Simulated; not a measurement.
Single-point calculation of GdCo2B2

GdCo2B2 (5 atoms in the cell), computed with DFT PBE+U, scalar-relativistic, plane waves, PAW, Ueff = 6 eV on Gd f, spin-polarised.

It belongs to a series of runs on one base structure; here: coarse mesh, to find the state of the open shells. Figures and captions count atoms from 1; the log counts them from 0 in places.

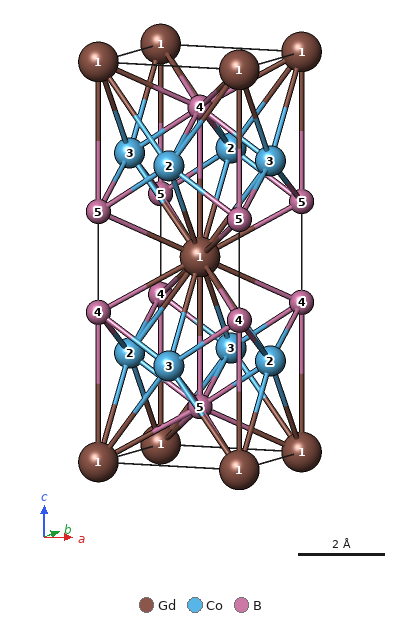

*The input geometry (ball-and-stick view of the cell 2 times as large as that of the calculation, set on its symmetry axes, seen slightly off an axis; atoms are numbered from 1 in the order of the input). An atom can appear more than once, as a periodic image.*

**Key numbers**

```json
{"quantity": "outcome", "value": "converged"}
{"quantity": "space group (tolerance 0.01 Å)", "value": "I4/mmm (139)"}
{"quantity": "electrons treated", "value": "58"}
{"quantity": "free energy", "value": "−19898.3573 eV"}
{"quantity": "Fermi energy", "value": "15.430 eV"}
{"quantity": "gap on the k-point mesh", "value": "none (metallic)"}
{"quantity": "net moment of the cell", "value": "7.21 μB"}
{"quantity": "integrated absolute moment", "value": "7.33 μB"}
{"quantity": "pressure", "value": "−9.34 GPa"}
{"quantity": "largest force (length of the vector)", "value": "1.520 eV/Å"}
{"quantity": "hardware", "value": "8 threads of Arm Neoverse V1, 24 GiB of memory available, shared host"}
{"quantity": "wall time", "value": "6.8 s (CPU time 27 s)"}
{"quantity": "peak memory", "value": "0.5 GiB"}
```

**Remarks**

The k-point mesh is coarse (a preliminary or cheap run), so energies and forces are approximate. DFT+U on an f shell has many self-consistent states, and spin–orbit coupling is left out here.

**Input file**
```yaml
crystal:
  lattice:
    - [-1.7980715478, 1.7980715478, 4.7088111326]
    - [1.7980715478, -1.7980715478, 4.7088111326]
    - [1.7980715478, 1.7980715478, -4.7088111326]
  atoms:
    - { symbol: Gd, position: [0.0, 0.0, 0.0], spin: 7.0 }
    - { symbol: Co, position: [0.75, 0.25, 0.5], spin: -1.5 }
    - { symbol: Co, position: [0.25, 0.75, 0.5], spin: -1.5 }
    - { symbol: B, position: [0.374, 0.374, 0.0] }
    - { symbol: B, position: [0.626, 0.626, 0.0] }
basis:
  ecutwfc: 420
  ecutrho_ratio: 4
kpoints:
  mp_grid: { grid: [5, 5, 5] }
hamiltonian:
  xc: pbe
  hubbard: { sites: [{ species: Gd, l: f, u_eff: 6.0 }] }
scf:
  occupations: { method: gaussian, width: 0.05 }
output:
  forces: true
  stress: true
  eigenvalues: true
  populations: true
  hubbard: { sites: [{ species: Gd, l: f }] }
magnetization:
  spin_polarized: true
```

Run as:
```bash
dft run input.yaml --threads 8 --pin off --max-ram 12288MiB --backend cpu --events-out ev --progress --plain --runs-dir out
```

**What the program printed**
```
basis.fft_grid_basis auto: the FFT boxes are laid along the combinations [[1, 0, 1], [0, 1, 1], [0, 0, 1]] of the cell's own vectors, 3.596, 3.596 and 5.352 Å long. The dense box has 25×25×36 points. Along the cell's own vectors, as sized, it would have 36×36×36, 2.07 times as many. Of the 16 symmetry operations that the crystal satisfies within crystal.symmetry.tolerance (time reversal apart; of a slab, those that keep its plane) the dense box along the cell's own vectors carries 16, and the one as laid loses 12 of those. basis.fft_grid_basis: typed keeps the cell's own vectors: state it where this run's energies or levels are differenced outside the engine with another run's, or held beside a run that keeps those vectors.
Gd: projections on atomic orbitals take those of the free atom [Kr 4d10] 4f7 5s2 5p6 5d1 6s2, of charge +0.00 (hamiltonian.pseudopotentials.projection_atoms); the dataset's partial waves leave at most 2.5e-4 of an orbital's norm unspanned inside its sphere
Co: projections on atomic orbitals take those of the free atom [Ne] 3s2 3p6 3d7 4s2, of charge +0.00 (hamiltonian.pseudopotentials.projection_atoms); the dataset's partial waves leave at most 1.4e-6 of an orbital's norm unspanned inside its sphere
B: projections on atomic orbitals take those of the free atom [He] 2s2 2p1, of charge +0.00 (hamiltonian.pseudopotentials.projection_atoms); the dataset's partial waves leave at most 3.0e-9 of an orbital's norm unspanned inside its sphere
Engine: dft, aarch64-unknown-linux-gnu
Pseudopotentials: kind: paw
Pseudopotential: Gd, paw, valence charge 18, recommended cutoff 420 eV (normal), Gd.paw
Pseudopotential: Co, paw, valence charge 17, recommended cutoff 420 eV (normal), Co.paw
Pseudopotential: B, paw, valence charge 3, recommended cutoff 420 eV (normal), B.paw
Functional definition: PBE
  parameter kappa = 0.804
  parameter beta = 0.06672455060314922
  exchange = pbe_x(kappa = kappa, mu = beta*pi^2/3)
  correlation = pbe_c(beta = beta)
Crystal: 5 atoms, lattice volume = 60.895 Å³
Basis set: ecut = 420 eV, 1155 PW (Γ), FFT grids on a1+a3, a2+a3, a3, exchange–correlation on 50×50×72 points (8 copies of the dense FFT grid, shifted against one another)
Bands: 42, of which v1, the nominal top of the filled ones, is band 29 counted from 1 (28 counted from 0)
Symmetry: 16 space group operations
Space group: I4/mmm (ITA 139), of the structure as read, at distance tolerance 3.9e-5 Å
Magnetic group: BNS 139.531 (UNI 1191), of the structure as read, at distance tolerance 3.9e-5 Å
k-points: 18 of 125
Non-local potential: Gd, projectors of the file, l = 0: 3, l = 1: 2, l = 2: 2, l = 3: 3
Non-local potential: Co, projectors of the file, l = 0: 3, l = 1: 2, l = 2: 3, l = 3: 1
Non-local potential: B, projectors of the file, l = 0: 2, l = 1: 2, l = 2: 1
PAW form: soft (Blöchl's): semilocal exchange-correlation on the pseudo side does not see the compensation charge
PAW one-centre angular grid: Gd, 590 points (default); XC on 64 Gauss nodes
PAW one-centre angular grid: Co, 590 points (default); XC on 64 Gauss nodes
PAW one-centre angular grid: B, 110 points (default); XC on 64 Gauss nodes
Initial density: superposition of atomic densities (chi_scale 0.1, normalization cell, long waves kept (reshape's long-wave potential 0.00 eV rms))
Starting moments: Σ|m| = 3 μB on 2 of 5 sites
Initial wavefunctions: pseudopotential atomic-orbital guess
Functional: x = pbe(κ = 0.804, μ = 0.2195149727645171), c = pbe(β = 0.06672455060314922)
SCF iter   1: F=—  HF=-19901.106070 eV  |F-HF|=—  |Δ(HF+E_count)|=         —  Δρ=1.70e-1 (↑1.37e-1 ↓1.70e-1)  dr2=4.47e1  dr2_m=5.67e-1  M=4.840 μB ∫|m|=9.532 μB  β_m=0.30  ethr=3.10e-3  ⟨swp⟩=5.7  Hψ=5386  notcnv=0  defer=2
preconditioner: auto → Kerker (q_TF=auto, 2.706 Å⁻¹)  [metal: Δε(μ)=0.024 eV  Ē_g=10.454 eV  σ=0.050 eV  W_gap=0.26  n_scr=24 (ndim 8)  ℏωp=30.1 eV  f_vac=0.000  D(μ)=3.33/eV (n_scr^D=32)]
spin=Collinear: Kerker preconditioning applied to the charge; magnetization (m = ρ↑ − ρ↓) channel mixes plain (no charge-response kernel on spin).
SCF iter   2: F=—  HF=-19899.386260 eV  |F-HF|=—  |Δ(HF+E_count)|=    1.72e0  Δρ=1.75e-1 (↑1.75e-1 ↓5.16e-2)  dr2=1.95e1  dr2_m=3.31e0  M=6.567 μB ∫|m|=8.233 μB  β_m=0.25  ethr=3.10e-3  ⟨swp⟩=2.8  Hψ=3477  notcnv=0
SCF iter   3: F=—  HF=-19897.886021 eV  |F-HF|=—  |Δ(HF+E_count)|=    1.50e0  Δρ=6.00e-2 (↑5.06e-2 ↓6.00e-2)  dr2=7.29e-1  dr2_m=1.57e0  M=6.238 μB ∫|m|=8.575 μB  β_m=0.13  ethr=3.10e-3  ⟨swp⟩=2.6  Hψ=3169  notcnv=0  defer=1
SCF iter   4: F=—  HF=-19898.017043 eV  |F-HF|=—  |Δ(HF+E_count)|=   1.31e-1  Δρ=5.14e-2 (↑5.14e-2 ↓4.59e-2)  dr2=6.01e-1  dr2_m=1.21e0  M=6.337 μB ∫|m|=8.451 μB  β_m=0.37  ethr=1.26e-3  ⟨swp⟩=1.9  Hψ=2050  notcnv=0
SCF iter   5: F=—  HF=-19898.284997 eV  |F-HF|=—  |Δ(HF+E_count)|=   2.68e-1  Δρ=3.08e-2 (↑2.66e-2 ↓3.08e-2)  dr2=1.20e-1  dr2_m=4.31e-1  M=6.599 μB ∫|m|=8.100 μB  β_m=0.57  ethr=1.04e-3  ⟨swp⟩=2.7  Hψ=2511  notcnv=0
SCF iter   6: F=—  HF=-19898.356531 eV  |F-HF|=—  |Δ(HF+E_count)|=   7.15e-2  Δρ=1.19e-2 (↑7.95e-3 ↓1.19e-2)  dr2=2.56e-1  dr2_m=1.17e-2  M=7.100 μB ∫|m|=7.621 μB  β_m=0.78  ethr=2.08e-4  ⟨swp⟩=3.4  Hψ=3664  notcnv=0
SCF iter   7: F=—  HF=-19898.359167 eV  |F-HF|=—  |Δ(HF+E_count)|=   2.64e-3  Δρ=4.95e-3 (↑3.83e-3 ↓4.95e-3)  dr2=3.03e-2  dr2_m=5.85e-3  M=7.189 μB ∫|m|=7.448 μB  β_m=0.89  ethr=2.08e-4  ⟨swp⟩=2.6  Hψ=2725  notcnv=0
SCF iter   8: F=—  HF=-19898.363198 eV  |F-HF|=—  |Δ(HF+E_count)|=   4.03e-3  Δρ=7.36e-3 (↑7.36e-3 ↓6.26e-3)  dr2=9.18e-2  dr2_m=9.57e-4  M=7.227 μB ∫|m|=7.334 μB  β_m=0.94  ethr=5.23e-5  ⟨swp⟩=2.5  Hψ=2872  notcnv=0
SCF iter   9: F=—  HF=-19898.359221 eV  |F-HF|=—  |Δ(HF+E_count)|=   3.98e-3  Δρ=4.69e-3 (↑4.69e-3 ↓3.25e-3)  dr2=3.26e-2  dr2_m=3.81e-4  M=7.203 μB ∫|m|=7.328 μB  β_m=0.97  ethr=5.23e-5  ⟨swp⟩=1.5  Hψ=1726  notcnv=0
SCF iter  10: F=—  HF=-19898.357360 eV  |F-HF|=—  |Δ(HF+E_count)|=   1.86e-3  Δρ=1.53e-3 (↑1.53e-3 ↓6.30e-4)  dr2=2.39e-3  dr2_m=1.41e-4  M=7.200 μB ∫|m|=7.321 μB  β_m=0.86  ethr=5.23e-5  ⟨swp⟩=1.0  Hψ=1512  notcnv=0
SCF iter  11: F=—  HF=-19898.357322 eV  |F-HF|=—  |Δ(HF+E_count)|=   3.76e-5  Δρ=1.86e-4 (↑1.48e-4 ↓1.86e-4)  dr2=2.17e-5  dr2_m=8.02e-6  M=7.208 μB ∫|m|=7.313 μB  β_m=0.93  ethr=4.12e-6  ⟨swp⟩=1.6  Hψ=1778  notcnv=0
SCF iter  12: F=—  HF=-19898.357330 eV  |F-HF|=—  |Δ(HF+E_count)|=   7.88e-6  Δρ=2.02e-4 (↑2.02e-4 ↓1.59e-4)  dr2=6.84e-5  dr2_m=4.56e-7  M=7.210 μB ∫|m|=7.311 μB  β_m=0.93  ethr=3.74e-8  ⟨swp⟩=2.0  Hψ=2440  notcnv=0
Initial density: handed on by an earlier stage of this run
Starting moments: Σ|m| = 3 μB on 2 of 5 sites; this step starts from the density that it was given
iter 1 solved again at ethr=1.25e-7 eV; its pass at ethr=1.72e-6 eV (dr2=7.23e-5 eV) is discarded
SCF iter   1: F=—  HF=-19898.357334 eV  |F-HF|=—  |Δ(HF+E_count)|=         —  Δρ=1.95e-4 (↑1.95e-4 ↓1.43e-4)  dr2=5.79e-5  dr2_m=6.14e-7  M=7.209 μB ∫|m|=7.311 μB  ethr=1.25e-7  ⟨swp⟩=1.8  Hψ=10608  notcnv=0
iteration 1: the SCF starts in the orbital order of the open f shells that the search before it chose, by its bands or by converging an SCF in each of two, with that order's moments; no other order was found more than 0.2 meV higher (one found slightly lower counts as degenerate)
preconditioner: auto → Kerker (q_TF=auto, 2.706 Å⁻¹)  [metal: Δε(μ)=0.035 eV  Ē_g=10.494 eV  σ=0.050 eV  W_gap=0.36  n_scr=24 (ndim 8)  ℏωp=30.1 eV  f_vac=0.000  D(μ)=3.43/eV (n_scr^D=32)]
spin=Collinear: Kerker preconditioning applied to the charge; magnetization (m = ρ↑ − ρ↓) channel mixes plain (no charge-response kernel on spin).
SCF iter   2: F=—  HF=-19898.357937 eV  |F-HF|=—  |Δ(HF+E_count)|=         —  Δρ=1.98e-3 (↑1.98e-3 ↓1.97e-3)  dr2=8.37e-3  dr2_m=1.73e-6  M=7.209 μB ∫|m|=7.313 μB  β_m=0.30  ethr=9.98e-8  ⟨swp⟩=2.9  Hψ=2682  notcnv=0
Mixer restart at iter 2: flushing history
SCF iter   3: F=—  HF=-19898.357653 eV  |F-HF|=—  |Δ(HF+E_count)|=   2.84e-4  Δρ=1.50e-3 (↑1.50e-3 ↓1.50e-3)  dr2=3.47e-3  dr2_m=5.44e-7  M=7.210 μB ∫|m|=7.310 μB  β_m=0.24  ethr=9.98e-8  ⟨swp⟩=3.0  Hψ=3148  notcnv=0
SCF iter   4: F=—  HF=-19898.357343 eV  |F-HF|=—  |Δ(HF+E_count)|=   3.10e-4  Δρ=9.23e-5 (↑9.23e-5 ↓9.07e-5)  dr2=6.77e-5  dr2_m=2.41e-8  M=7.209 μB ∫|m|=7.311 μB  β_m=0.48  ethr=9.98e-8  ⟨swp⟩=2.1  Hψ=2565  notcnv=0
SCF iter   5: F=—  HF=-19898.357330 eV  |F-HF|=—  |Δ(HF+E_count)|=   1.28e-5  Δρ=1.21e-4 (↑1.21e-4 ↓1.02e-4)  dr2=1.77e-5  dr2_m=6.26e-8  M=7.210 μB ∫|m|=7.311 μB  β_m=0.74  ethr=9.98e-8  ⟨swp⟩=2.0  Hψ=1923  notcnv=0
SCF iter   6: F=—  HF=-19898.357330 eV  |F-HF|=—  |Δ(HF+E_count)|=   7.18e-7  Δρ=6.75e-5 (↑6.75e-5 ↓4.80e-5)  dr2=5.86e-6  dr2_m=6.46e-8  M=7.210 μB ∫|m|=7.311 μB  β_m=0.78  ethr=3.05e-8  ⟨swp⟩=1.5  Hψ=1895  notcnv=0
SCF iter   7: F=—  HF=-19898.357329 eV  |F-HF|=—  |Δ(HF+E_count)|=   5.16e-7  Δρ=2.12e-5 (↑9.37e-6 ↓2.12e-5)  dr2=4.73e-7  dr2_m=2.71e-8  M=7.210 μB ∫|m|=7.311 μB  β_m=0.77  ethr=1.01e-8  ⟨swp⟩=2.3  Hψ=2026  notcnv=0
SCF iter   8: F=—  HF=-19898.357329 eV  |F-HF|=—  |Δ(HF+E_count)|=   1.19e-8  Δρ=2.35e-5 (↑1.35e-5 ↓2.35e-5)  dr2=6.49e-7  dr2_m=1.54e-8  M=7.210 μB ∫|m|=7.311 μB  β_m=0.77  ethr=8.15e-10  ⟨swp⟩=1.6  Hψ=1709  notcnv=0
SCF iter   9: F=-19898.357329 eV  HF=-19898.357329 eV  |F-HF|=1.75e-9  |Δ(HF+E_count)|=   4.06e-8  Δρ=3.65e-6 (↑3.53e-6 ↓3.65e-6)  dr2=1.54e-9  dr2_m=5.66e-9  M=7.210 μB ∫|m|=7.310 μB  ethr=1.72e-10  ⟨swp⟩=3.2  Hψ=5309  notcnv=0
SCF 1 converged in 9 iterations: F = -19898.357329 eV  dr2 = 1.54e-9
  greatest PAW one-centre occupation: 1.000 electrons in one spin orbital (limit 2), on the Co atom at site 2 (counted from 0), in its partial waves of l = 0
SCF converged after 21 iterations (12 of them in the search for the orbital order of the open f shells)
Magnetization: 7.2099 μB (32.6049 up, 25.3951 down)
Absolute magnetization: 7.3266 μB (∫|ρ↑−ρ↓|, with the PAW one-centre terms)
Spin contamination: 0.0286 ħ² per cell (⟨S²⟩ above its minimum at these occupations)
Per-site moments (μB) at R_I (Å): [(7.031128635871752, 1.1575157618504097), (-0.011195205579735086, 0.8844045668279088), (-0.011195205579735065, 0.8844045668279088), (-0.004585563193944733, 0.8844045668279088), (-0.004585563193944677, 0.884404566827909)]
Free energy (F): -19898.357329 eV
Harris-Foulkes:  -19898.357329 eV  (|F-HF|=1.75e-9)
Internal energy: -19898.353023 eV  (E = F + TS)
E sigma→0 (E₀):  -19898.355176 eV
Entropy (-TS):   -0.004306 eV (-0.861 meV/atom)
Fermi energy:    15.429916 eV
--- Per-component energies (eV) ---
  E_band       = -516.361695
  E_kinetic    = 1407.436508
  E_local      = -8951.193834  (includes V_loc(G=0)·N_el)
  E_nonlocal   = 1209.921848
  E_hartree    = 3829.588190
  E_xc         = -617.757369
  E_vxc        = -742.592183  (∫ρ·V_xc dr)
  E_hubbard    = 0.114789  (on-site DFT+U / exact-exchange correction)
  E_vhub       = -20.838940  (the Hubbard potential's part of the band-sum identity)
  E_paw        = -9630.933720  (= ΣΔE_a)
  E_vpaw       = -1078.271867  (= ΣTr[D̂ρ^β])
  E_aug_tail   = 0.000140  (compensation charges beyond the density's cutoff)
  E_ewald      = -7145.529575
  E_smearing   = -0.004306  (= −TS)
  E_closure    = -0.000000  (closes the sum)
  Σ components = -19898.357329   (vs F -19898.357329, Δ=0.00e0)
--- Forces (eV/Å), atoms counted from 1 ---
  atom   1  Gd    -0.00000000     0.00000000     0.00000000
  atom   2  Co     0.00000000     0.00000000     0.00000000
  atom   3  Co     0.00000000     0.00000000     0.00000000
  atom   4  B      0.00000000    -0.00000000    -1.51972428
  atom   5  B      0.00000000    -0.00000000     1.51972428
  max |Σ_I F_I| component: 4.44e-16 eV/Å
--- Stress (GPa, compression-positive) ---
       -8.150333       0.000000       0.000000
        0.000000      -8.150333       0.000000
        0.000000      -0.000000     -11.715137
  P = ⅓ Tr σ = -9.3386 GPa (-93.386 kbar)
--- Band table (eV; the first three rows and the last of 36) ---
  k-point 0 ↑: bands = ["-79.3108", "-79.2830", "-42.6609", "-42.6609", "-42.5454", "-42.5351", "-42.5351", "-42.5168", "-29.0094", "-6.4483", "-6.3119", "-6.3119", "5.4904", "8.1728", "8.2602", "8.2686", "8.2686", "8.3457", "8.3457", "8.3466", "9.7521", "10.1861", "12.5163", "12.5163", "12.7285", "13.5549", "14.0631", "14.0631", "14.6152", "14.7334", "15.0663", "15.0922", "15.0922", "15.3322", "16.0175", "18.9896", "18.9896", "20.0306", "20.7898", "22.3898", "22.7319", "22.7319"]
  k-point 1 ↑: bands = ["-79.3060", "-79.2878", "-42.6665", "-42.6134", "-42.5844", "-42.5403", "-42.5309", "-42.5217", "-28.9933", "-6.4672", "-6.4412", "-6.4133", "6.4382", "8.2184", "8.2583", "8.2815", "8.2869", "8.3193", "8.3248", "8.3376", "9.6612", "10.9365", "11.7469", "12.4727", "12.7781", "13.0883", "13.2401", "14.4227", "14.4484", "14.7273", "14.7664", "14.9108", "15.3221", "15.5095", "16.4285", "16.5250", "19.9811", "20.5852", "20.8369", "21.6428", "22.0626", "22.7624"]
  k-point 2 ↑: bands = ["-79.2983", "-79.2955", "-42.6756", "-42.6637", "-42.5362", "-42.5322", "-42.5296", "-42.5241", "-28.9673", "-6.6630", "-6.6443", "-6.3578", "7.7177", "8.1384", "8.2844", "8.3018", "8.3172", "8.3335", "8.3478", "8.3545", "9.9182", "10.7752", "10.7939", "12.8699", "13.1432", "13.3701", "13.4213", "13.6737", "13.8094", "14.0110", "14.6260", "14.6954", "14.9211", "15.5903", "16.5494", "16.7023", "19.7540", "20.6777", "21.5229", "22.0770", "22.7494", "22.8243"]
  k-point 17 ↓: bands = ["-79.3232", "-79.3005", "-42.6535", "-42.6526", "-42.5794", "-42.5562", "-42.5517", "-42.5509", "-25.9005", "-4.2761", "-4.2393", "-4.0026", "7.4212", "7.7761", "11.2838", "12.2264", "12.3713", "12.8883", "12.9131", "13.2410", "13.5165", "14.2144", "14.8712", "15.1007", "15.1476", "16.6395", "17.0092", "17.9538", "18.0466", "19.1441", "19.1647", "19.3118", "19.5117", "19.6525", "19.7274", "19.7937", "19.9813", "20.5823", "20.8385", "21.1189", "21.7666", "22.0511"]
Occupation matrices written to [file]
--- Löwdin populations: 5 sites ---
  site symbol       q [e]    m [muB]
     0     Gd     17.6533     7.2071
     1     Co     16.3552    -0.0129
     2     Co     16.3552    -0.0129
     3      B      3.6879     0.0103
     4      B      3.6879     0.0103
  spilling = 0.004493 (of n_electrons = 58.000000)
--- Occupation matrices: 1 shell (run DFT+U table (all-electron-ortho-atomic); ε = 4.76e-5) ---
  Gd0 f_4F: site group D4h (4/mmm)
  Gd0 f_4F up     Tr n = 6.9922  λ = 0.998 0.999 0.999 0.999 0.999 0.999 0.999  [xyz 1.00 B1u(1.00) | 2× x(x2-3y2) 0.35 Eu(1.00) | z(x2-y2) 1.00 B2u(1.00) | 3× z3 0.33 Eu(0.67)]
  Gd0 f_4F dn     Tr n = 0.0306  λ = 0.003 0.003 0.004 0.005 0.005 0.005 0.006  [2× x(x2-3y2) 0.42 Eu(1.00) | z(x2-y2) 1.00 B2u(1.00) | 2× xz2 0.42 Eu(1.00) | z3 1.00 A2u(1.00) | xyz 1.00 B1u(1.00)]
  Tr n, λ and their labels are of the run-group-symmetrised matrices; stabiliser: 16 of 32 elements of G0×{1,Θ} (closed), max defect 2.7e-15 at τ = 1.0e-5
```

**File populations.tsv**
```
# site	symbol	l	j	q_up	q_dn
# orbitals = lowdin
# n_electrons = 58.000000
# spilling = 0.004493
# projection_atom_Gd: [Kr 4d10] 4f7 5s2 5p6 5d1 6s2
# projection_atom_Co: [Ne] 3s2 3p6 3d7 4s2
# projection_atom_B: [He] 2s2 2p1
0	Gd	0_5S	-	0.976272	0.979477
0	Gd	0_6S	-	0.230734	0.213077
0	Gd	1_5P	-	2.986152	2.976536
0	Gd	2_5D	-	1.242196	1.016878
0	Gd	3_4F	-	6.994854	0.037149
1	Co	0_3S	-	0.983733	0.983560
1	Co	0_4S	-	0.260282	0.261409
1	Co	1_3P	-	2.995515	2.994911
1	Co	2_3D	-	3.931596	3.944178
2	Co	0_3S	-	0.983733	0.983560
2	Co	0_4S	-	0.260282	0.261409
2	Co	1_3P	-	2.995515	2.994911
2	Co	2_3D	-	3.931596	3.944178
3	B	0_2S	-	0.547545	0.556028
3	B	1_2P	-	1.301549	1.282737
4	B	0_2S	-	0.547545	0.556028
4	B	1_2P	-	1.301549	1.282737
```

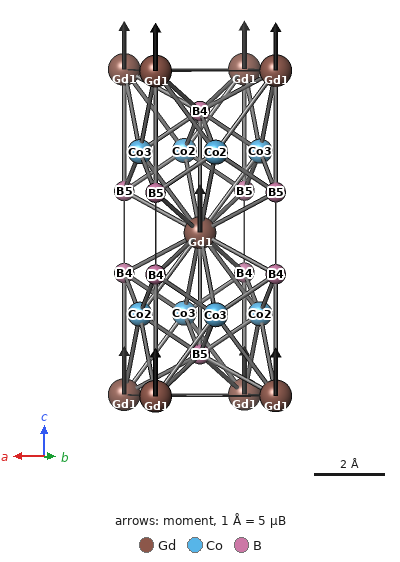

*Magnetic moments of the sites as black arrows (ball-and-stick view of the cell 2 times as large as that of the calculation, set on its symmetry axes, seen at an oblique angle; atoms are numbered from 1 in the order of the input); small moments hardly show. The run is collinear, so the axis drawn is arbitrary.*

Site moments: Gd1 (7.03 μB). They are counted near the atoms and needn't add up to the moment of the cell.

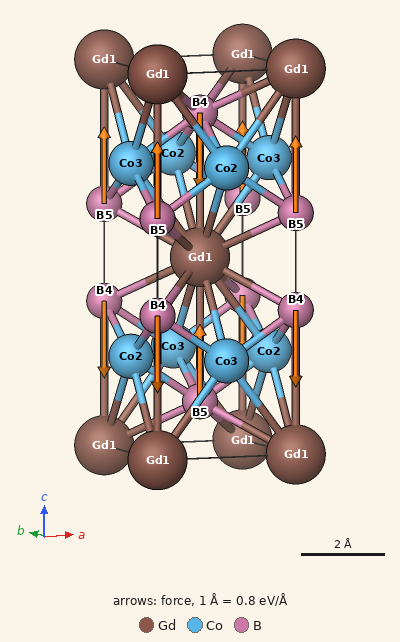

*Forces on the atoms as orange arrows (ball-and-stick view of the cell 2 times as large as that of the calculation, set on its symmetry axes, seen slightly off an axis; atoms are numbered from 1 in the order of the input).*

The largest act on B4, B5 (1.52 eV/Å). 

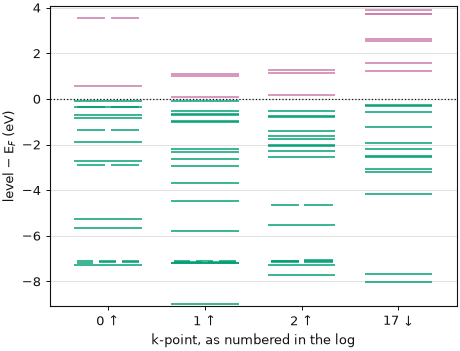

*Kohn–Sham levels near the Fermi level (dotted) at the few k-points that the log prints; levels within 0.02 eV of each other stand side by side.*

The system is metallic on the full mesh.
